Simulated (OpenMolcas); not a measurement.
**Single-point calculation of C2F4O (part 1 of 3)**

System: C2F4O, SMILES O=C(F)C(F)(F)F.
Method: MC-PDFT (tBLYP)/6-31G (OpenMolcas 26.06).

The geometry comes from this level: PBE0-D4/def2-TZVP.

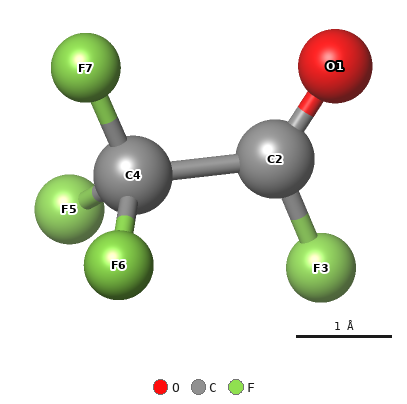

Fig. 1: The input geometry (ball-and-stick view, seen at a tilt; atoms are numbered from 1 in the order of the input). Bond lengths as drawn: C–C 1.54 Å, C–F 1.32 to 1.33 Å and C–O 1.17 Å.

**Key numbers**

- outcome: converged
- total energy: −550.499765 hartree
- basis functions: 63
- dipole moment: 0.18 debye
- hardware: 1 thread of Intel Xeon @ 2.50GHz (Skylake/Cascade Lake), 160 GiB of memory available, shared host
- wall time: 4.2 s
- peak memory: 0.085 GiB

**Input file**
```
* C2F4O MC-PDFT

&GATEWAY
  BasisSet
  O.6-31G....
  O1 1.061180 -1.396170 0.701140 angstrom
  End of Basis
  BasisSet
  C.6-31G....
  C2 0.088980 -0.798110 0.435150 angstrom
  C4 0.018150 0.551850 -0.306440 angstrom
  End of Basis
  BasisSet
  F.6-31G....
  F3 -1.136840 -1.201010 0.739860 angstrom
  F5 -0.697880 0.418270 -1.418740 angstrom
  F6 -0.564330 1.461580 0.468830 angstrom
  F7 1.230750 0.963590 -0.619810 angstrom
  End of Basis
  RICD

&SEWARD

&RASSCF
  FileOrb=$CurrDir/step2.RasOrb
  Spin=1
  Nactel=8 0 0
  Inactive=24
  Ras2=7
  OrbListing=NoCore

&MCPDFT
  KSDFT=T:BLYP
```

Launched with:
```bash
export MOLCAS_MEM=1860
pymolcas step8.inp > step8.log
```

**Log**
```
--- Start Module: gateway ---

                                              &GATEWAY

                       available to each process: 1.9 GB of memory, 1 thread

++    Symmetry information:
      ---------------------

                    Character Table for C1

                             E
                    a        1  x, y, xy, Rz, z, xz, Ry, yz, Rx, I
--

++    Basis set information:
      ----------------------

      Basis set label: O.6-31G.........

      Electronic valence basis set:
      ------------------
      Associated Effective Charge   8.000000 au
      Associated Actual Charge      8.000000 au
      Nuclear Model: Point charge

      Shell  nPrim  nBasis  Cartesian Spherical Contaminant
         s      10       3        X
         p       4       2        X

      Basis set label: C.6-31G.........

      Electronic valence basis set:
      ------------------
      Associated Effective Charge   6.000000 au
      Associated Actual Charge      6.000000 au
      Nuclear Model: Point charge

      Shell  nPrim  nBasis  Cartesian Spherical Contaminant
         s      10       3        X
         p       4       2        X

      Basis set label: F.6-31G.........

      Electronic valence basis set:
      ------------------
      Associated Effective Charge   9.000000 au
      Associated Actual Charge      9.000000 au
      Nuclear Model: Point charge

      Shell  nPrim  nBasis  Cartesian Spherical Contaminant
         s      10       3        X
         p       4       2        X
--

++    Molecular structure info:
      -------------------------

                    ************************************************
                    **** Cartesian Coordinates / bohr, angstrom ****
                    ************************************************

     Center  Label                x              y              z                     x              y              z
        1      O1               2.005340      -2.638379       1.324963              1.061180      -1.396170       0.701140
        2      C2               0.168148      -1.508209       0.822314              0.088980      -0.798110       0.435150
        3      C4               0.034299       1.042845      -0.579088              0.018150       0.551850      -0.306440
        4      F3              -2.148316      -2.269580       1.398133             -1.136840      -1.201010       0.739860
        5      F5              -1.318802       0.790416      -2.681030             -0.697880       0.418270      -1.418740
        6      F6              -1.066429       2.761986       0.885960             -0.564330       1.461580       0.468830
        7      F7               2.325780       1.820921      -1.171271              1.230750       0.963590      -0.619810

                    ***************************************
                    *    InterNuclear Distances / bohr    *
                    ***************************************

               1 O1            2 C2            3 C4            4 F3            5 F5            6 F6
    1 O1       0.000000
    2 C2       2.214771        0.000000
    3 C4       4.589316        2.913713        0.000000
    4 F3       4.170638        2.505446        4.432310        0.000000
    5 F5       6.233340        4.446135        2.512521        5.166356        0.000000
    6 F6       6.228357        4.445537        2.512650        5.171988        4.083406        0.000000
    7 F7       5.120471        4.439918        2.491380        6.584191        4.077290        4.077363

               7 F7
    7 F7       0.000000

                    *******************************************
                    *    InterNuclear Distances / angstrom    *
                    *******************************************

               1 O1            2 C2            3 C4            4 F3            5 F5            6 F6
    1 O1       0.000000
    2 C2       1.172007        0.000000
    3 C4       2.428561        1.541870        0.000000
    4 F3       2.207007        1.325825        2.345477        0.000000
    5 F5       3.298541        2.352793        1.329569        2.733918        0.000000
    6 F6       3.295904        2.352477        1.329637        2.736898        2.160845        0.000000
    7 F7       2.709637        2.349503        1.318381        3.484204        2.157609        2.157648

               7 F7
    7 F7       0.000000

                    **************************************
                    *    Valence Bond Angles / degree    *
                    **************************************
                          Atom centers                 Phi
                      1 O1       2 C2       3 C4       126.44
                      1 O1       2 C2       4 F3       124.04
                      3 C4       2 C2       4 F3       109.52
                      2 C2       3 C4       5 F5       109.82
                      2 C2       3 C4       6 F6       109.80
                      2 C2       3 C4       7 F7       110.21
                      5 F5       3 C4       6 F6       108.70
                      5 F5       3 C4       7 F7       109.14
                      6 F6       3 C4       7 F7       109.14

           ***************************************************************
           *              Valence Dihedral Angles / degree               *
           ***************************************************************
                    Atom centers                       Phi1     Phi2     Theta
           1 O1       2 C2       3 C4       5 F5        126.44   109.82   120.48
           1 O1       2 C2       3 C4       6 F6        126.44   109.80  -120.05
           1 O1       2 C2       3 C4       7 F7        126.44   110.21     0.21
           4 F3       2 C2       3 C4       5 F5        109.52   109.82   -59.54
           4 F3       2 C2       3 C4       6 F6        109.52   109.80    59.93
           4 F3       2 C2       3 C4       7 F7        109.52   110.21  -179.81
--

            Nuclear Potential Energy            336.98226947 au

--- Stop Module: gateway /rc=_RC_ALL_IS_WELL_ ---

--- Start Module: seward ---

                                              &SEWARD

                       available to each process: 1.9 GB of memory, 1 thread

               SEWARD will generate:
                  Multipole Moment integrals up to order  2
                  Kinetic Energy integrals
                  Nuclear Attraction integrals (point charge)
                  One-Electron Hamiltonian integrals
                  Velocity integrals
                  Orbital angular momentum around ( -0.0641   0.0964  -0.0490 )
                  Velocity quadrupole around ( -0.0641   0.0964  -0.0490 )
                  RI decomposed two-electron repulsion integrals stored Cholesky style
                   - acCD auxiliary basis
                   - CD Threshold:   1.00E-04

                   Integrals are discarded if absolute value <: 1.00E-14
                   Integral cutoff threshold is set to       <: 1.00E-16

            Nuclear Potential Energy            336.98226947 au

      Basis set specifications :
      Symmetry species         a
      Basis functions           63

--- Stop Module: seward /rc=_RC_ALL_IS_WELL_ ---

--- Start Module: rasscf ---

                                              &RASSCF

                       available to each process: 1.9 GB of memory, 1 thread

      Header of the ONEINT file:
      --------------------------

      OrdInt status: non-squared

      Cartesian coordinates in angstrom:
      -----------------------------------------------------
      No.  Label        X            Y            Z
      -----------------------------------------------------
       1   O1         1.06118000  -1.39617000   0.70114000
       2   C2         0.08898000  -0.79811000   0.43515000
       3   C4         0.01815000   0.55185000  -0.30644000
       4   F3        -1.13684000  -1.20101000   0.73986000
       5   F5        -0.69788000   0.41827000  -1.41874000
       6   F6        -0.56433000   1.46158000   0.46883000
       7   F7         1.23075000   0.96359000  -0.61981000
      -----------------------------------------------------
      Nuclear repulsion energy =  336.98226947

++    Wave function specifications:
      -----------------------------

      Number of closed shell electrons          48
      Number of electrons in active shells       8
      Max number of holes in RAS1 space          0
      Max nr of electrons in RAS3 space          0
      Number of inactive orbitals               24
      Number of active orbitals                  7
      Number of secondary orbitals              32
      Spin quantum number                      0.0
      State symmetry                             1
--

++    Orbital specifications:
      -----------------------

      Symmetry species                           1
                                                 a
      Frozen orbitals                            0
      Inactive orbitals                         24
      Active orbitals                            7
      RAS1 orbitals                              0
      RAS2 orbitals                              7
      RAS3 orbitals                              0
      Secondary orbitals                        32
      Deleted orbitals                           0
      Number of basis functions                 63
--

++    CI expansion specifications:
      ----------------------------

      Number of CSFs                           490
      Number of spin combinations              630
      Number of determinants                  1225
      Number of root(s) required                 1
      Root chosen for geometry opt.              1
      CI root used                               1

      highest root included in the CI            1
      max. size of the explicit Hamiltonian    200
--

++    Optimization specifications:
      ----------------------------

      RASSCF algorithm: LK RI/DF
      Maximum number of macro iterations       200
      Maximum number of SX iterations          100
      Threshold for RASSCF energy            1.000E-08
      Threshold for max MO rotation          1.000E-01
      Threshold for max BLB element          1.000E-04
      Level shift parameter                  5.000E-01
      Make Quasi-Newton update
--

      The MO-coefficients are taken from the file:
      step2.RasOrb
      Title: RASSCF average (pseudo-natural) orbitals

      Total molecular charge    0.00

      ************************************************************************************************************************
      *                                            Wave function control section                                             *
      ************************************************************************************************************************

                                         RASSCF iterations: Energy and convergence statistics
                                         ----------------------------------------------------

          iter iter root      energy       change     param      element    value   shift minimum  type update hh:mm:ss
 Nr of preliminary CI iterations:   4
        1   1    5    1  -548.25059859    0.00E+00  -1.13E-04   25  43 1  1.35E-05   0.00   0.00    SX    NO    0:00:00
        2   1    4    1  -548.25059860   -6.80E-09  -3.22E-05   26  59 1  4.09E-06   0.00   0.00    SX    NO    0:00:00
        3   1    3    1  -548.25059860   -4.39E-10  -2.12E-05   28  39 1 -1.42E-06   0.00   0.00    SX    NO    0:00:00
        4   4    5    1  -548.25059876   -1.58E-07*  7.50E-05   27  45 1 -1.34E-05   0.00   0.00    SX    NO    0:00:00
        5   2    4    1  -548.25059876   -3.25E-09   7.05E-05    5  31 1 -3.99E-06   0.00   1.59    QN   YES    0:00:00
      Convergence after  5 iterations
        6   2    4    1  -548.25059876   -1.00E-09   7.05E-05   16  53 1 -3.11E-06   0.00   1.59    QN   YES    0:00:00

      ************************************************************************************************************************
                                                      Wave function printout:
                       occupation of active orbitals, and spin coupling of open shells (u,d: Spin up or down)
      ************************************************************************************************************************

      Note: transformation to natural orbitals
      has been made, which may change the order of the CSFs.

      printout of CI-coefficients larger than  0.05 for root  1
      energy=    -548.250599
      conf/sym  1111111     Coeff  Weight
             1  2222000  -0.97416 0.94899
            20  22udu0d  -0.05063 0.00256
            71  2202200   0.13885 0.01928
            97  2ud2u0d  -0.05067 0.00257

      Natural orbitals and occupation numbers for root  1
      sym 1:   1.997784   1.978465   1.941073   1.977920   0.060715   0.021643   0.022400

      ************************************************************************************************************************
      *                                                    Final results                                                     *
      ************************************************************************************************************************

++    Final optimization conditions:
      ------------------------------

      Average CI energy                            -548.25059876
      RASSCF energy for state  1                   -548.25059876
      Super-CI energy                                -0.00000000
      RASSCF energy change                            0.00000000
      Max change in MO coefficients               1.480E-04
      Max non-diagonal density matrix element     7.051E-05
      Maximum BLB matrix element                 -3.105E-06
      (orbital pair  16,  53 in symmetry   1)
      Norm of electronic gradient            1.243E-05
--

      Final state energy(ies):
      ------------------------

::    RASSCF root number  1 Total energy:   -548.25059876

++    Molecular orbitals:
      -------------------

      Pseudonatural active orbitals and approximate occupation numbers

      Molecular orbitals for symmetry species 1: a
```
